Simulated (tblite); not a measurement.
## Run report: C7H14GeO, geometry relaxation (part 1 of 2)

C7H14GeO, computed with GFN2-xTB geometry optimisation, gas phase (tblite 0.8.0).

It belongs to a series of runs on one base structure; here: constitutional isomer.

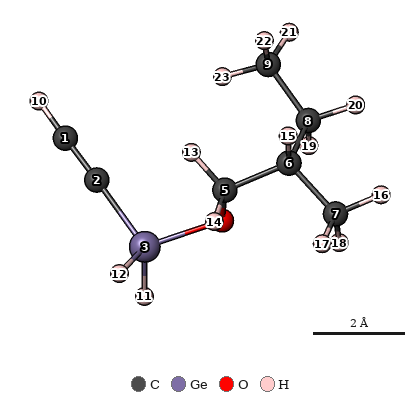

Fig. 1: The structure as given in the input (ball-and-stick view, seen at a tilt; atoms are numbered from 1 in the order of the input). Sticks mark near contacts. Bond lengths as drawn: C–C 1.21 to 1.55 Å, C–Ge 1.89 Å, C–H 1.05 to 1.12 Å, C–O 1.39 Å, Ge–H 1.54 to 1.55 Å and Ge–O 1.82 Å.

Results in brief:

```json
{"quantity": "outcome", "value": "converged"}
{"quantity": "total energy", "value": "−763.5285 eV"}
{"quantity": "hardware", "value": "1 CPU thread, shared host"}
{"quantity": "wall time", "value": "1.7 s"}
{"quantity": "peak memory", "value": "0.18 GiB"}
```

Input file:
```
{"job": {"kind": "relax", "xc": "GFN2-xTB", "basis": "xTB"}, "charge": 0, "multiplicity": 1}
C      3.823900     0.897300     1.446700
C      3.092900    -0.061200     1.372200
Ge     1.975000    -1.584400     1.279300
O      0.284100    -1.039600     0.902100
C      0.213100    -0.736700    -0.453000
C     -1.184000    -0.175400    -0.811000
C     -2.248600    -1.261000    -0.654200
C     -1.547200     1.068600     0.043100
C     -0.620700     2.252200    -0.200900
H      4.441000     1.747500     1.509400
H      1.977900    -2.324100     2.635000
H      2.476700    -2.543300     0.173300
H      0.977100     0.021900    -0.731400
H      0.399700    -1.648400    -1.075800
H     -1.172300     0.132700    -1.878400
H     -3.242800    -0.876700    -0.959700
H     -2.001600    -2.138600    -1.281900
H     -2.322900    -1.600600     0.407800
H     -1.549000     0.813300     1.127300
H     -2.581200     1.383500    -0.217800
H     -1.039900     3.158400     0.312700
H     -0.545800     2.476100    -1.286700
H      0.390000     2.065600     0.227400
```

The first line tells a small driver script what to run in tblite; the rest is the geometry in Å.

Launch command:
```bash
OMP_NUM_THREADS=1 python <driver script> task.json out
```

Log:
```
step      E/eV     max force
  0    -763.18981    1.284
  1    -763.29728    1.745
  2    -763.28640    3.537
  3    -763.37052    0.415
  4    -763.38067    0.272
  5    -763.39359    0.252
  6    -763.39939    0.203
  7    -763.40583    0.177
  8    -763.40982    0.163
  9    -763.41416    0.193
 10    -763.41852    0.215
 11    -763.42333    0.168
 12    -763.42757    0.156
 13    -763.43142    0.160
 14    -763.43589    0.165
 15    -763.44225    0.192
 16    -763.45012    0.199
 17    -763.45723    0.189
 18    -763.46205    0.151
 19    -763.46547    0.169
 20    -763.46906    0.158
 21    -763.47365    0.165
 22    -763.47884    0.149
 23    -763.48371    0.146
 24    -763.48767    0.153
 25    -763.49083    0.122
 26    -763.49326    0.107
 27    -763.49487    0.090
 28    -763.49595    0.090
 29    -763.49690    0.085
 30    -763.49786    0.100
 31    -763.49880    0.078
 32    -763.49968    0.079
 33    -763.50057    0.085
 34    -763.50142    0.078
 35    -763.50213    0.065
 36    -763.50265    0.049
 37    -763.50313    0.056
 38    -763.50370    0.055
 39    -763.50434    0.069
 40    -763.50476    0.046
 41    -763.50509    0.039
 42    -763.50540    0.037
 43    -763.50576    0.053
 44    -763.50611    0.049
 45    -763.50642    0.051
 46    -763.50671    0.050
 47    -763.50703    0.042
 48    -763.50733    0.048
 49    -763.50758    0.033
 50    -763.50781    0.032
 51    -763.50807    0.043
 52    -763.50844    0.067
 53    -763.50892    0.077
 54    -763.50947    0.061
 55    -763.51010    0.063
 56    -763.51083    0.058
 57    -763.51157    0.062
 58    -763.51219    0.059
 59    -763.51259    0.031
 60    -763.51285    0.029
 61    -763.51307    0.032
 62    -763.51328    0.041
 63    -763.51349    0.033
 64    -763.51371    0.032
 65    -763.51394    0.035
 66    -763.51414    0.032
 67    -763.51430    0.031
 68    -763.51442    0.022
 69    -763.51452    0.020
 70    -763.51464    0.021
 71    -763.51478    0.027
 72    -763.51494    0.032
 73    -763.51513    0.035
 74    -763.51533    0.035
 75    -763.51553    0.033
 76    -763.51571    0.034
 77    -763.51588    0.032
 78    -763.51607    0.033
 79    -763.51627    0.041
 80    -763.51645    0.032
 81    -763.51659    0.022
 82    -763.51670    0.022
 83    -763.51679    0.018
 84    -763.51687    0.021
 85    -763.51696    0.018
 86    -763.51708    0.025
 87    -763.51725    0.026
 88    -763.51747    0.032
 89    -763.51773    0.036
 90    -763.51796    0.033
 91    -763.51815    0.030
 92    -763.51829    0.020
 93    -763.51841    0.021
 94    -763.51853    0.027
 95    -763.51873    0.044
 96    -763.51901    0.048
 97    -763.51933    0.042
 98    -763.51961    0.042
 99    -763.51984    0.036
100    -763.52006    0.042
101    -763.52028    0.038
102    -763.52046    0.024
103    -763.52059    0.025
104    -763.52075    0.027
105    -763.52096    0.042
106    -763.52114    0.136
107    -763.52137    0.040
108    -763.52152    0.037
109    -763.52167    0.028
110    -763.52179    0.029
111    -763.52205    0.043
112    -763.52227    0.035
113    -763.52243    0.033
114    -763.52263    0.032
115    -763.52283    0.026
116    -763.52298    0.022
117    -763.52307    0.019
118    -763.52314    0.017
119    -763.52323    0.021
120    -763.52334    0.025
121    -763.52347    0.030
122    -763.52360    0.024
123    -763.52370    0.024
124    -763.52380    0.027
125    -763.52393    0.036
126    -763.52414    0.048
127    -763.52442    0.047
128    -763.52471    0.034
129    -763.52496    0.031
130    -763.52518    0.029
131    -763.52537    0.029
132    -763.52553    0.030
133    -763.52566    0.026
134    -763.52578    0.037
135    -763.52591    0.037
136    -763.52602    0.025
137    -763.52611    0.020
138    -763.52617    0.019
139    -763.52624    0.020
140    -763.52631    0.018
141    -763.52641    0.021
142    -763.52652    0.031
143    -763.52665    0.038
144    -763.52675    0.031
145    -763.52684    0.019
146    -763.52691    0.019
147    -763.52698    0.024
148    -763.52705    0.027
149    -763.52712    0.020
150    -763.52718    0.016
151    -763.52723    0.011
152    -763.52728    0.016
153    -763.52732    0.017
154    -763.52736    0.013
155    -763.52740    0.012
156    -763.52744    0.019
157    -763.52750    0.024
158    -763.52756    0.023
159    -763.52763    0.016
160    -763.52768    0.015
161    -763.52771    0.014
162    -763.52774    0.013
163    -763.52777    0.014
164    -763.52781    0.014
165    -763.52785    0.015
166    -763.52789    0.016
167    -763.52794    0.015
168    -763.52798    0.014
169    -763.52803    0.016
170    -763.52808    0.016
171    -763.52812    0.015
172    -763.52818    0.018
173    -763.52824    0.021
174    -763.52830    0.022
175    -763.52835    0.017
176    -763.52839    0.015
177    -763.52842    0.010
178    -763.52844    0.010
179    -763.52846    0.009
```

Trajectory as extended XYZ (Å, eV, eV/Å), 10 of the 180 frames kept, from step=0 to step=179:
```
23
Properties=species:S:1:pos:R:3:forces:R:3 step=0 energy=-763.18981
C     3.8239    0.8973    1.4467   -0.3830  -0.3800  -0.0520
C     3.0929   -0.0612    1.3722    0.4960   0.5720  -0.0180
Ge    1.9750   -1.5844    1.2793   -0.4050  -0.7120   0.5110
O     0.2841   -1.0396    0.9021    1.0260  -0.5940   0.4800
C     0.2131   -0.7367   -0.4530   -0.5240   0.4390  -1.0870
C    -1.1840   -0.1754   -0.8110   -0.0890   0.2350   0.1110
C    -2.2486   -1.2610   -0.6542   -0.4230  -0.4170   0.3590
C    -1.5472    1.0686    0.0431   -0.3380  -0.1990   0.1260
C    -0.6207    2.2522   -0.2009    0.1930   0.7080   0.2660
H     4.4410    1.7475    1.5094    0.0390   0.0200   0.0070
H     1.9779   -2.3241    2.6350   -0.1540   0.3520  -0.4230
H     2.4767   -2.5433    0.1733   -0.2050   0.3490   0.2360
H     0.9771    0.0219   -0.7314   -0.2210  -0.2610  -0.0090
H     0.3997   -1.6484   -1.0758   -0.1080   0.4760   0.2160
H    -1.1723    0.1327   -1.8784    0.1450  -0.1060   0.4280
H    -3.2428   -0.8767   -0.9597    0.5860  -0.2410   0.1670
H    -2.0016   -2.1386   -1.2819   -0.1610   0.4650   0.3400
H    -2.3229   -1.6006    0.4078    0.1340   0.2990  -0.8490
H    -1.5490    0.8133    1.1273    0.0890   0.0160  -0.7260
H    -2.5812    1.3835   -0.2178    0.4900  -0.2710   0.0930
H    -1.0399    3.1584    0.3127    0.4310  -0.7520  -0.4780
H    -0.5458    2.4761   -1.2867    0.0630  -0.1490   0.7370
H     0.3900    2.0656    0.2274   -0.6800   0.1530  -0.4350
23
Properties=species:S:1:pos:R:3:forces:R:3 step=20 energy=-763.46906
C     3.8202    0.8914    1.4396   -0.0170   0.0830  -0.0070
C     3.1522   -0.1086    1.4271   -0.1060  -0.0040  -0.0400
Ge    1.9853   -1.6187    1.3243   -0.0480   0.0290  -0.0900
O     0.3994   -1.1532    0.7455    0.0230   0.0890  -0.0940
C     0.2201   -0.6989   -0.5824   -0.0300   0.0300  -0.0320
C    -1.2000   -0.1618   -0.8172    0.0660  -0.0080   0.0020
C    -2.2426   -1.2603   -0.6141    0.0510   0.0300   0.0180
C    -1.5399    1.0469    0.0669    0.0340  -0.0810  -0.0330
C    -0.6171    2.2354   -0.1761   -0.0370  -0.0370   0.0180
H     4.4013    1.7706    1.4623    0.0350  -0.0430   0.0120
H     1.6264   -2.1465    2.6618    0.0300  -0.0930   0.1240
H     2.5905   -2.5819    0.3303    0.0130  -0.0540   0.0980
H     0.9562    0.0843   -0.8138   -0.1020  -0.0240  -0.0230
H     0.4048   -1.5319   -1.2790   -0.0560   0.0680   0.0220
H    -1.2258    0.1601   -1.8675   -0.0120  -0.0060   0.0390
H    -3.2297   -0.8848   -0.8765    0.0050  -0.0520   0.0160
H    -2.0215   -2.1279   -1.2324    0.0000   0.0290   0.0030
H    -2.2500   -1.5684    0.4280    0.0040  -0.0330  -0.0030
H    -1.4899    0.7517    1.1175    0.0240  -0.0170  -0.0620
H    -2.5728    1.3379   -0.1515    0.0800   0.0020   0.0280
H    -0.9971    3.1182    0.3338    0.0240  -0.0080  -0.0100
H    -0.5565    2.4470   -1.2429    0.0320   0.0520   0.0440
H     0.3818    2.0264    0.2017   -0.0150   0.0470  -0.0310
23
Properties=species:S:1:pos:R:3:forces:R:3 step=40 energy=-763.50476
C     3.7762    0.8994    1.4283   -0.0180   0.0030  -0.0100
C     3.0779   -0.0805    1.4205   -0.0040  -0.0040  -0.0190
Ge    1.9298   -1.6072    1.3475   -0.0140   0.0390  -0.0200
O     0.4122   -1.1907    0.5988    0.0050   0.0070   0.0110
C     0.2173   -0.6793   -0.7028    0.0200  -0.0040  -0.0050
C    -1.2127   -0.1495   -0.8539    0.0050  -0.0230   0.0060
C    -2.2099   -1.2779   -0.5935   -0.0180  -0.0020  -0.0090
C    -1.4951    1.0302    0.0824   -0.0060  -0.0140  -0.0010
C    -0.5944    2.2377   -0.1544   -0.0060   0.0000   0.0000
H     4.3953    1.7524    1.4463   -0.0130  -0.0190   0.0050
H     1.4576   -2.0316    2.6967   -0.0120   0.0070   0.0140
H     2.6417   -2.6924    0.5759    0.0080  -0.0020  -0.0020
H     0.9356    0.1199   -0.9156    0.0100   0.0240  -0.0050
H     0.3814   -1.4729   -1.4435    0.0000  -0.0310   0.0130
H    -1.3183    0.1902   -1.8921    0.0220  -0.0030   0.0190
H    -3.2274   -0.9433   -0.7813   -0.0030   0.0230   0.0170
H    -2.0046   -2.1293   -1.2395    0.0100   0.0170   0.0030
H    -2.1335   -1.6031    0.4414    0.0050  -0.0070  -0.0340
H    -1.3806    0.6918    1.1135    0.0040   0.0040  -0.0010
H    -2.5368    1.3281   -0.0591   -0.0030   0.0040   0.0080
H    -0.9722    3.0970    0.3956    0.0220  -0.0100   0.0260
H    -0.5637    2.5006   -1.2105   -0.0100  -0.0250  -0.0020
H     0.4197    2.0375    0.1849   -0.0040   0.0180  -0.0130
23
Properties=species:S:1:pos:R:3:forces:R:3 step=60 energy=-763.51285
C     3.7433    0.9298    1.3971   -0.0200  -0.0030   0.0040
C     3.0597   -0.0602    1.3885    0.0050  -0.0040   0.0180
Ge    1.9075   -1.5834    1.3786    0.0030  -0.0030   0.0130
O     0.4070   -1.1880    0.5965   -0.0280  -0.0070  -0.0030
C     0.2222   -0.7002   -0.7146   -0.0010  -0.0060  -0.0100
C    -1.1998   -0.1485   -0.8644    0.0060   0.0060   0.0170
C    -2.2106   -1.2701   -0.6349    0.0020   0.0020  -0.0080
C    -1.4637    1.0045    0.1093    0.0140   0.0200  -0.0040
C    -0.5847    2.2236   -0.1446    0.0160   0.0020   0.0050
H     4.3512    1.7901    1.4171    0.0040  -0.0050  -0.0190
H     1.4048   -1.9312    2.7400    0.0120   0.0100   0.0070
H     2.6080   -2.7225    0.6778    0.0270   0.0090  -0.0050
H     0.9548    0.0824   -0.9435   -0.0050  -0.0020  -0.0080
H     0.3687   -1.5139   -1.4362    0.0040  -0.0130  -0.0120
H    -1.2954    0.2239   -1.8922    0.0000  -0.0120   0.0240
H    -3.2266   -0.8926   -0.7188   -0.0130  -0.0060  -0.0080
H    -2.0735   -2.0668   -1.3623   -0.0010  -0.0020  -0.0180
H    -2.0714   -1.6846    0.3599   -0.0160  -0.0020   0.0040
H    -1.2996    0.6444    1.1264   -0.0080   0.0070  -0.0100
H    -2.5131    1.2954    0.0203    0.0060   0.0010  -0.0030
H    -0.9054    3.0563    0.4775   -0.0110  -0.0050  -0.0030
H    -0.6420    2.5303   -1.1879   -0.0160   0.0030   0.0160
H     0.4538    2.0084    0.0956    0.0190   0.0080   0.0030
```

Hardware: one thread of Arm Neoverse V1. The machine was shared with other jobs.
